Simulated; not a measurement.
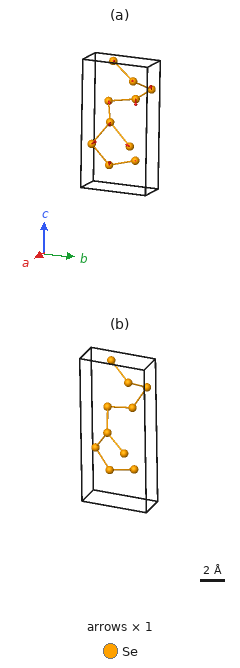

The structure of solid Se (a generated structure, set up in P1) (coarse preliminary run) before (top) and after (bottom) a relaxation, at one scale. The red arrows give the displacements (the part carried along by the change of the cell is left out), at their true length.

The picture is a ball-and-stick view of the cell of the calculation, seen slightly off an axis.

Computed with DFT PBE, scalar-relativistic, plane waves, PAW. (plane-wave cutoff 420 eV; k-point mesh 4 × 4 × 2; occupations gaussian; smearing width 0.2 eV; no spin polarisation; cell and atoms relaxed; force threshold 0.025 eV/Å; at most 60 steps)

**Describe what moved and what it gained.**

The run was cut off at its time limit before the relaxation converged, so the last structure is only a point on the way. The largest move relative to the cell is that of a Se atom, 0.98 Å roughly along [3 0 −1]. The drawn cell changes as follows: a 5.356 → 5.790 Å (+8.1 %), b 5.485 → 5.508 Å (+0.4 %), c 10.753 → 11.946 Å (+11.1 %), α 96.0° → 101.3°, β 94.8° → 101.3°, γ 95.9° → 91.3°; the volume changes by +17.5 %. Some distances before and after: Se–Se 2.719 → 3.946 Å, Se–Se 2.902 → 4.047 Å, Se–Se 2.650 → 3.697 Å, Se–Se 2.457 → 3.335 Å. Among the angles between lasting bonds that change: Se–Se–Se 88.6° → 117.2°, Se–Se–Se 117.3° → 140.6°, Se–Se–Se 126.5° → 108.8°. The space group stays P1 (No. 1). After 7 geometry steps the energy has fallen by 190 meV per atom. The largest force component goes from 1.4 to 0.6 eV/Å. Pressure: 1.94 GPa at the start and 0.58 GPa at the end. Cost: 9.5 min on 1 thread of Arm Neoverse V1, with other jobs on the host, peak memory 0.71 GiB.
